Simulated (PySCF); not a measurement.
**C$_{5}$H$_{8}$InN (In(py)H3): density, localisation and related maps**

Input

```
{"job": {"kind": "uv", "xc": "CAM-B3LYP", "basis": "def2-SVPD", "ip": true, "nstates": 10}, "charge": 0, "multiplicity": 1}
In    -0.000658    -0.000725    -2.865457
N      0.008697    -0.028532    -0.481567
C      1.022977     0.519387     0.190970
C      1.053393     0.562288     1.580994
C     -0.012380     0.011776     2.288099
C     -1.066768    -0.561838     1.581394
C     -1.014014    -0.560566     0.191487
H      1.836983     0.930737    -0.412905
H      1.901600     1.018998     2.093800
H     -0.020695     0.027769     3.380404
H     -1.920704    -1.006891     2.094803
H     -1.812221    -1.003644    -0.411468
H      1.736623     0.037518    -3.031414
H     -0.884500     1.484466    -3.097057
H     -0.861092    -1.506853    -3.058086
```

Command:

```sh
OMP_NUM_THREADS=1 python probes_run.py task.json out
```

Geometry: PBE0-D3(BJ)/def2-SVP; core potentials replace the inner electrons of In.

The calculation used CAM-B3LYP/def2-SVPD, SCF density, gas phase, scalar-relativistic core potentials on the heavy atoms in PySCF 2.14.0.

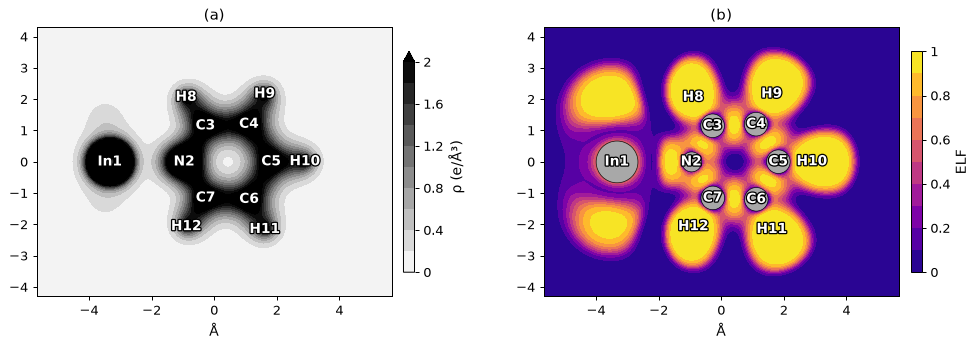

Figure 1. (a) electron density; (b) ELF on the plane of atoms C6, C5 and H10. Grey discs cover the atomic cores in the ELF map.

### Describe what can be read from this map.

Atoms in the plane: In, N, C and H. C–N (1.33 Å): ρ is about 2.5 e/Å³ halfway; the ELF peaks at about 0.90 between the atoms; localised, covalent bonding. C–C (1.39 Å): the density is about 2.1 e/Å³ at the midpoint; the ELF peaks at about 0.95 between the atoms (localised, covalent bonding). In–N (2.38 Å): ρ is about 0.33 e/Å³ halfway; the ELF is about 0.10 at the midpoint. C–H (1.09 Å): ρ at the midpoint is about 2 e/Å³; the ELF climbs to about 1 towards the hydrogen, as it does in any bond to H; an ordinary covalent bond to hydrogen.

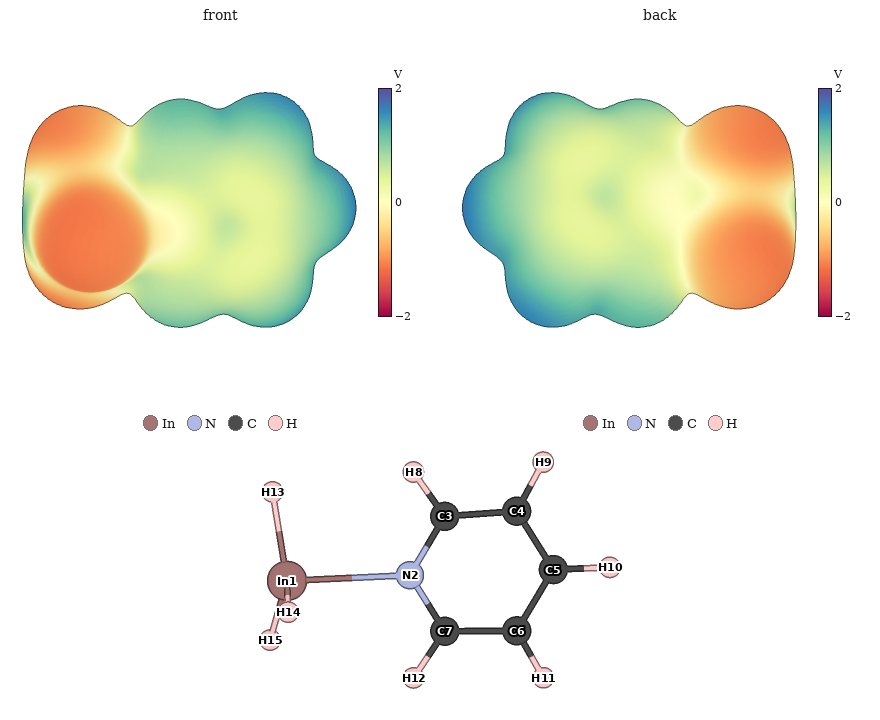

Figure 2. The molecular electrostatic potential painted on the density surface at 0.002 e/bohr³, seen from the front and from behind; the colour scale runs from red (negative) to blue (positive). The bare structure is drawn below in the same view.

### Where is the surface potential most negative and most positive?

The most negative region (about −1.1 V, or −25 kcal/mol for a unit charge) lies over H13, H14 and H15, the most positive (about +1.6 V, or +37 kcal/mol for a unit charge) over H10.

### What dipole moment does the calculation give?

Its dipole moment is 6.35 D.

The TDDFT CAM-B3LYP/def2-SVPD run behind this (15 atoms in its input) took 4.6 min of wall time on one thread of Arm Neoverse V2, with a peak memory of 1.4 GiB. The host was shared with other jobs, which can slow a run.
